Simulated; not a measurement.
# Run report: C$_{2}$H$_{3}$F, single-point calculation

C$_{2}$H$_{3}$F, computed with B3LYP/def2-TZVP, RKS.

The geometry was optimised with wB97X-V/def2-SVP.

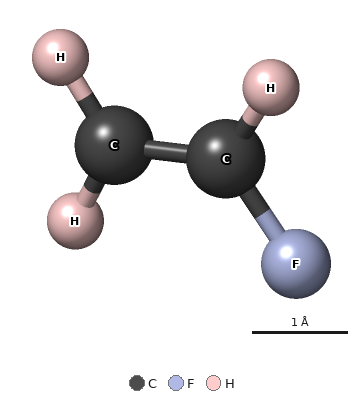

Fig. 1: The structure (ball-and-stick view, seen at a tilt). Bond lengths as drawn: C–C 1.33 Å, C–F 1.34 Å and C–H 1.09 to 1.10 Å.

The input:
```yaml
crystal:
  periodic: [false, false, false]
  atoms:
    - {symbol: C, position_ang: [-0.445848, 0.732321, -0.094229]}
    - {symbol: C, position_ang: [0.305993, -0.343180, -0.288574]}
    - {symbol: F, position_ang: [-0.102668, -1.381033, -1.024370]}
    - {symbol: H, position_ang: [-1.443033, 0.808467, -0.536879]}
    - {symbol: H, position_ang: [-0.065525, 1.554234, 0.515927]}
    - {symbol: H, position_ang: [1.312382, -0.494409, 0.119424]}
basis:
  gaussian: {orbitals: def2-TZVP}
hamiltonian: {xc: {name: B3LYP}}
```

Command:
```bash
dft run input.yaml --threads 1 --pin off --max-ram 3480MiB --events-out events.jsonl --progress --plain --runs-dir runs
```

Output:
```
Functional definition: B3LYP
  name "B3LYP"
  parameter a0 = 0.2
  parameter ax = 0.72
  parameter ac = 0.81
  exchange = (1 - a0 - ax)*slater_x + ax*b88_x + a0*exact_x
  correlation = (1 - ac)*vwn_rpa_c + ac*lyp_c
648 factors; their error is unknown
mean field evaluation 1: about -4835.9884 eV, gradient 4.8e1 eV
mean field evaluation 2: about -4833.9008 eV, gradient 5.2e1 eV
mean field evaluation 4: about -4841.0264 eV, gradient 3.7e0 eV
mean field evaluation 8: about -4841.0491 eV, gradient 4.7e-2 eV
mean field evaluation 16: about -4841.0482 eV, gradient 1.6e-5 eV
mean field -4841.04824855 eV, -177.9052417538 hartree, gradient 1.6e-5 eV, S^2 0.000000; 0 other end points of the search recorded, 0 dependent functions left out
reference -4841.04843850 eV, -177.9052487344 hartree; 12, 12 occupied and 99, 99 virtual orbitals, 648 factors
Total energy: -4841.04843850 eV, -177.9052487344 hartree
```

Results in brief:

```tsv
quantity	value
outcome	converged
total energy	−177.905249 hartree
basis functions	111
SCF solution under orbital rotations	stable
hardware	1 thread of Arm Neoverse V2, 24 GiB of memory available, shared host
wall time	1.4 s
peak memory	0.13 GiB
```
